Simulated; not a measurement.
# Distances in amorphous Ge₂Sb₂Te₅

Amorphous Ge₂Sb₂Te₅ at 5.45 g/cm³. 72 atoms were held at 1400 K for 1.05 ps with the machine-learned potential MACE-MP-0b2 and cooled to 300 K within 4 ps, a quench that leaves the atoms little time to order. After that the atoms were relaxed with PBE+D3(BJ) in the fixed cell. At this density PBE+D3(BJ) finds a pressure of −1.6 GPa: the cell would rather shrink. g(r) compares the number of pairs at each distance with that of a uniform spread of atoms; distances are smeared by 0.09 Å.

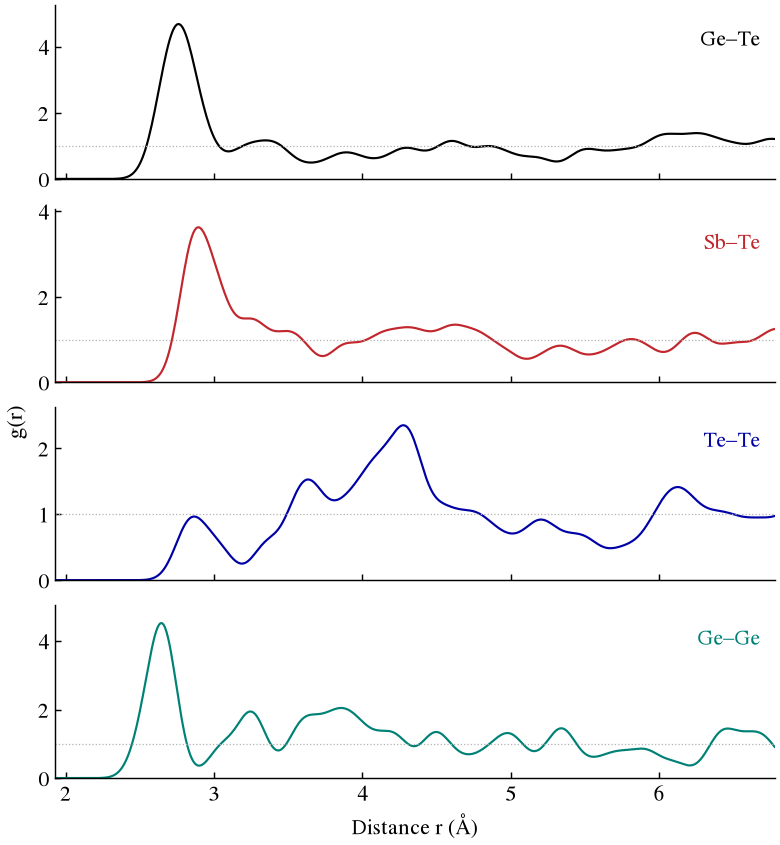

g(r) of Ge–Te peaks at 2.8 Å. Counted to 3.7 Å, a Ge atom has 3.6 Te neighbours on average, and 0.1 Å less or more makes that 3.5 or 3.8. g(r) of Sb–Te peaks at 2.9 Å. Counted to 3.7 Å, a Sb atom has 3.6 Te neighbours on average, and 0.1 Å less makes that 3.4. Beyond 6.8 Å, half the width of the box, the cell's own copies would show.

Values given without a source come from calculations.

Measured cost: 10 min on 4 threads of Arm Neoverse V2, shared host (relaxation of atoms, PBE+D3(BJ), Ge2Sb2Te5, 72 atoms, k-mesh 1×1×1, cutoff 420 eV).
